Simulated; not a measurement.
Np²⁰⁺ (Z = 93, 73 electrons) in the configuration [Xe] 4f14 5d5 (high spin). Method: scalar-relativistic Kohn-Sham, LDA (Slater exchange, Perdew-Wang correlation), spin-polarised, spherical densities, finite nucleus; computed with the in-house radial solver.

Wanted: the radial probability densities P² of 5p up and 4f up.

4f up: outer maximum at 0.278 bohr, ⟨r⟩ = 0.343 bohr, 0 nodes, eigenvalue −819.1 eV; 5p up: outer maximum at 0.674 bohr, ⟨r⟩ = 0.699 bohr, 3 nodes, eigenvalue −613.7 eV.

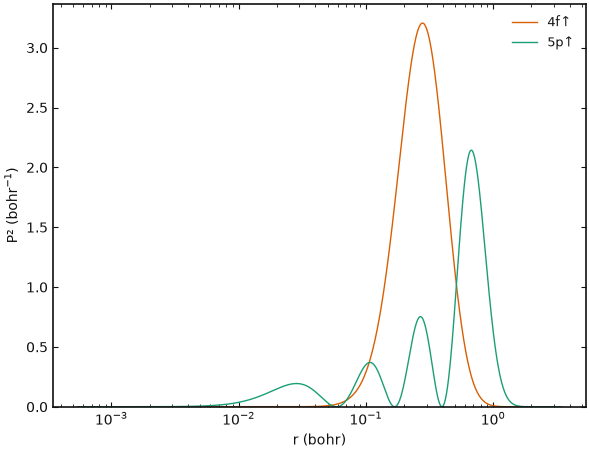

Run time: the run behind this took 0.29 s (wall time) on one thread (processor not recorded).
